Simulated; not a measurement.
# F on Fe(110): the work function

The potential energy of an electron, averaged over planes parallel to the surface, for a clean slab of Fe(110) and one with F on its upper face (PBE). Zero is each slab's Fermi level.

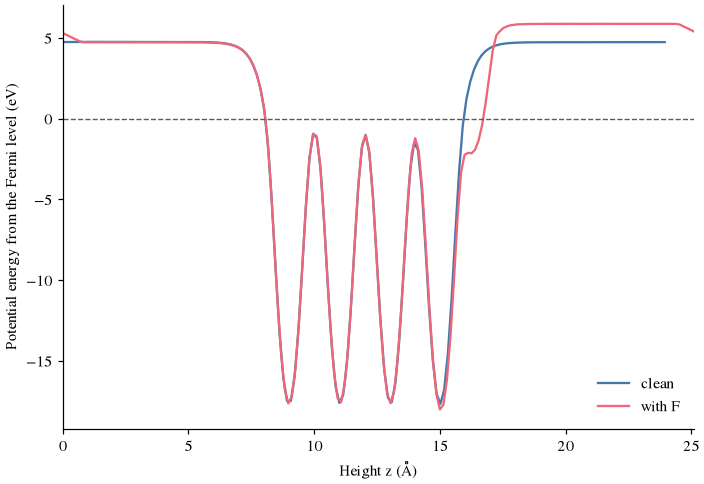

There is one F atom to 11.6 Å² of surface. F raises the work function of the covered face from 4.73 to 5.86 eV; the bare lower face of the same slab stays at 4.73 eV. A rise means that the layer carries a dipole with its negative end outwards, of 0.07 e Å for each adsorbate. The slopes at the cell's edges are the counter-step of the dipole correction.

Unless a measurement is named, the values are calculated.

Measured cost of the runs behind these results (PBE, spin-polarised, cutoff 420 eV), all on 4 threads of Arm Neoverse V2, shared host:

| run | formula | atoms | k-mesh | wall time |
| --- | --- | --- | --- | --- |
| relaxation of atoms | Fe | 4 | 13×13×1 | 61 s |
| relaxation of atoms and DOS | Fe8F | 18 | 7×7×1 | 16 min |
